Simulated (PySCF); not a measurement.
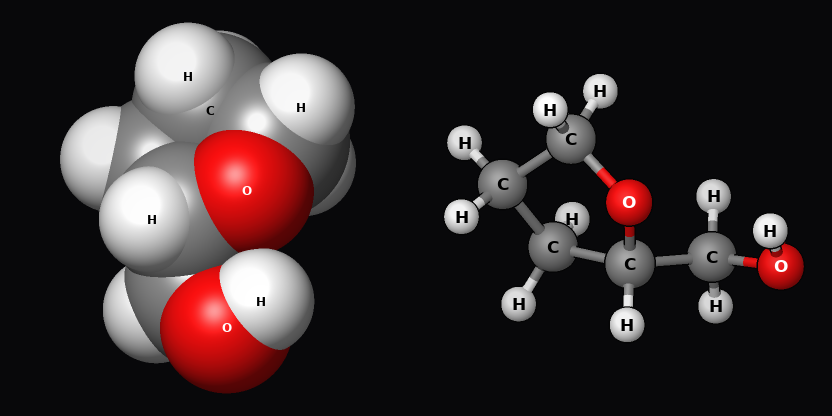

Both panels show the same species.

The computed structure is the end point of a PBE0-D3(BJ)/def2-TZVP optimisation. No frequency run is at hand to confirm it as a minimum.

**Which formula does it have?**

C₅H₁₀O₂, 17 atoms: 5 carbon, 10 hydrogen and 2 oxygen.

**Name functional groups in it.**

Among them: alcohol, ether.

**Give a SMILES string for it.**

OC[C@@H]1CCCO1

**Does it have rings?**

Independent rings (smallest set): 1 of 5 members.

The parts below concern this one geometry. Atoms keep their numbers from picture to picture.

### Geometry

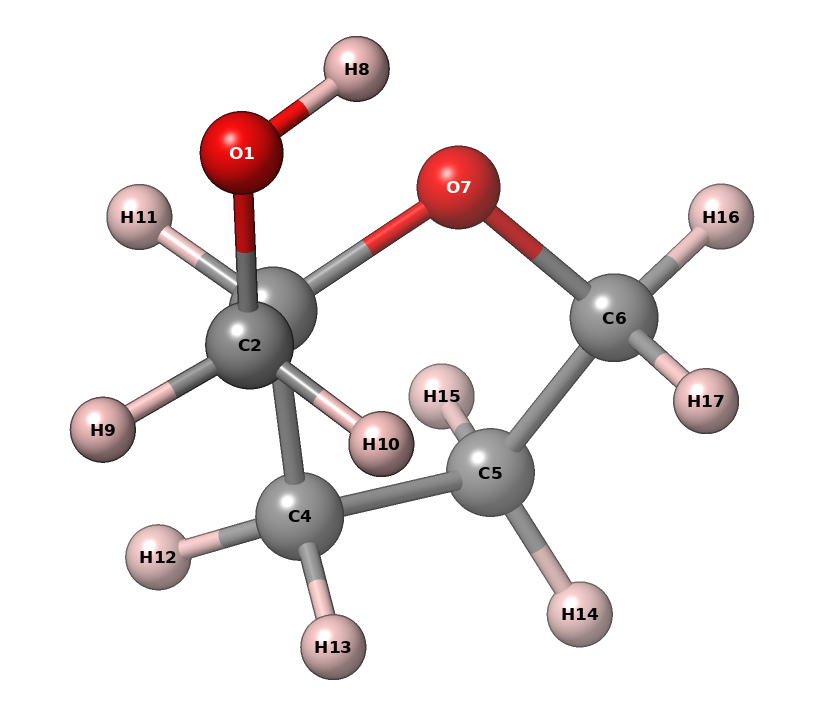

C3 lies behind C2. The molecule seen nearly along the C2–C3 bond, C2 in front. Atoms fade into the background with distance from the viewer. No frequency run is at hand to confirm it as a minimum.

**What is the torsion angle O1–C2–C3–O7? The sign is positive where the front bond must turn clockwise to cover the back bond.**

57°, synclinal (gauche). The bonds about C2–C3 are staggered.

### Charges

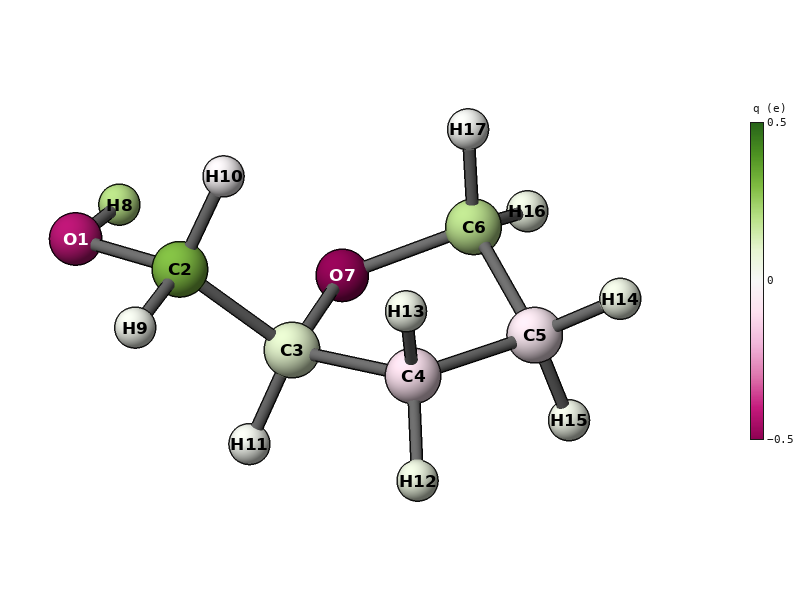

Atoms are coloured by their Mulliken charges. No frequency run is at hand to confirm it as a minimum. Properties computed with PBE0/pcSseg-2, gas phase (PySCF 2.14.0).

**Which atom carries the highest charge (most positive or least negative)?**

C2 (0.29 e).

**And the lowest?**

O7 (−0.48 e).

List the Mulliken charges.

```json
{"atom": "O1", "value (e)": "−0.41"}
{"atom": "C2", "value (e)": "0.29"}
{"atom": "C3", "value (e)": "0.10"}
{"atom": "C4", "value (e)": "−0.09"}
{"atom": "C5", "value (e)": "−0.06"}
{"atom": "C6", "value (e)": "0.18"}
{"atom": "O7", "value (e)": "−0.48"}
{"atom": "H8", "value (e)": "0.20"}
{"atom": "H9", "value (e)": "0.03"}
{"atom": "H10", "value (e)": "−0.01"}
{"atom": "H11", "value (e)": "0.02"}
{"atom": "H12", "value (e)": "0.06"}
{"atom": "H13", "value (e)": "0.04"}
{"atom": "H14", "value (e)": "0.05"}
{"atom": "H15", "value (e)": "0.04"}
{"atom": "H16", "value (e)": "0.05"}
{"atom": "H17", "value (e)": "0.01"}
```

### Electronic properties

No frequency run is at hand to confirm it as a minimum. Method: PBE0/pcSseg-2, gas phase (PySCF 2.14.0).

What does the calculation give?

- dipole moment: 2.97 D
- HOMO energy (Kohn–Sham orbital): −7.29 eV
- LUMO energy (Kohn–Sham orbital): 0.49 eV
- HOMO–LUMO gap: 7.77 eV

### Ring current

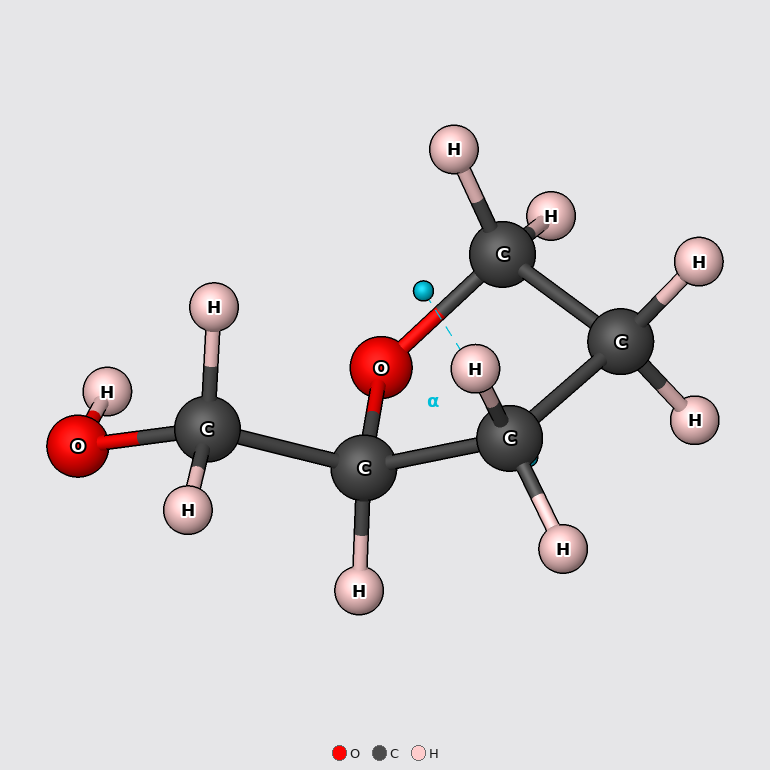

The small points mark where nucleus-independent chemical shifts (NICS) were computed: at the centre of each lettered ring and 1 Å above and below it. No frequency run is at hand to confirm it as a minimum. Properties computed with GIAO PBE0/pcSseg-2 NMR shielding, non-relativistic, gas phase (PySCF 2.14.0).

Give NICS(0), NICS(1) and the out-of-plane component NICS(1)zz for each ring (means of the two sides).

| ring | members | NICS(0) | NICS(1) | NICS(1)zz |
| --- | --- | --- | --- | --- |
| α | C4O | −7.9 | −3.3 | −5.5 |

Values in ppm.

**What do the values say about the ring currents?**

Ring α: weak, as in a non-aromatic ring. NICS is one index among several.

Mulliken values depend strongly on the basis set and can even reverse the polarity of a bond.

Wall time of the runs with 17 atoms in the input: PBE0/pcSseg-2 NMR shielding, 80 s; PBE0-D3(BJ)/def2-TZVP geometry optimisation, 3.8 min. They ran on 2 threads of Intel Xeon Platinum 8375C. Each time covers all that its run computed. The hosts were shared with other jobs, which can slow a run.
